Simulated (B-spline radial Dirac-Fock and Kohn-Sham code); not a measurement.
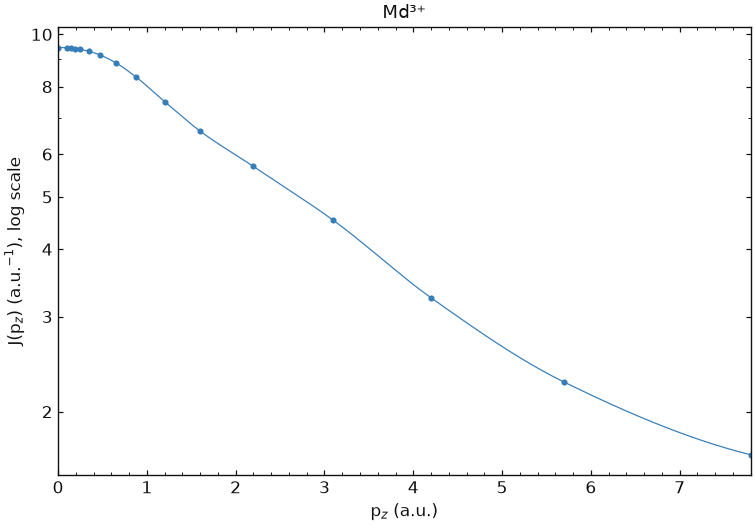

The total Compton profile J(pz). System: Md³⁺, configuration [Rn] 5f12, inside a Watson sphere of charge −3 and radius 1.8 Å that stands in for a crystal. The calculation used the impulse approximation on the Dirac–Fock momentum density (average of configuration) (a radial B-spline solver).

Question: What is the peak value?

Answer: J(0) = 9.45 a.u.⁻¹.

Question: What is the area under the whole profile, from −∞ to ∞?

Answer: 98, the number of electrons.

Question: What is the half width at half maximum?

Answer: About 2.9 a.u.
